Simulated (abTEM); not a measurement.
# Simulated microscope pictures of MnBr₂ along [100]

MnBr₂ (space group P3̄m1, No. 164), with a = 3.899 Å and c = 7.205 Å. Multislice simulation (abTEM) with 200 keV electrons focused to a probe of 18 mrad half-angle, through 39 Å of crystal along [100], averaged over 2 snapshots of vibrating atoms. The potential is that of free atoms plus the change by bonding from a PBE density from GPAW (a 450 eV cutoff and 6 × 6 × 3 k-points). The annular bright-field detector collects from 9 to 18 mrad. Columns that are equal by symmetry are averaged. Symbols in the lower left quarter mark the atom columns.

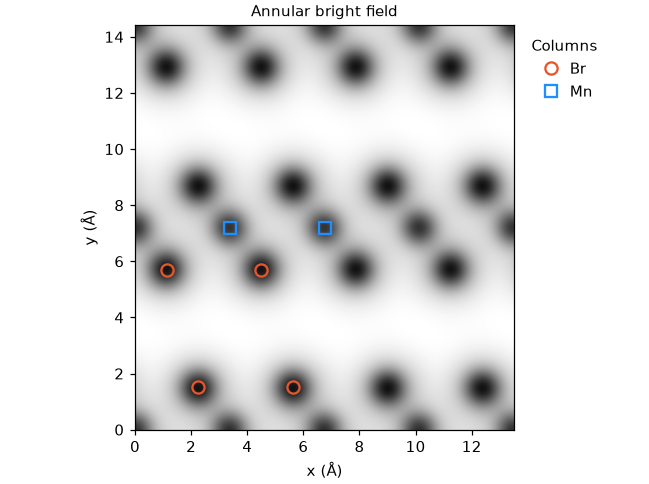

In the annular bright field atoms are dark: the Br column lies about 39 % under the open gap and Mn about 34 %.

Whether MnBr₂ takes this structure at room conditions isn't tested here.

Cost of the run (abTEM, STEM image, MnBr2): 34 s of wall time on 1 thread of Intel Xeon at 2.80GHz (Skylake/Cascade Lake), shared host.
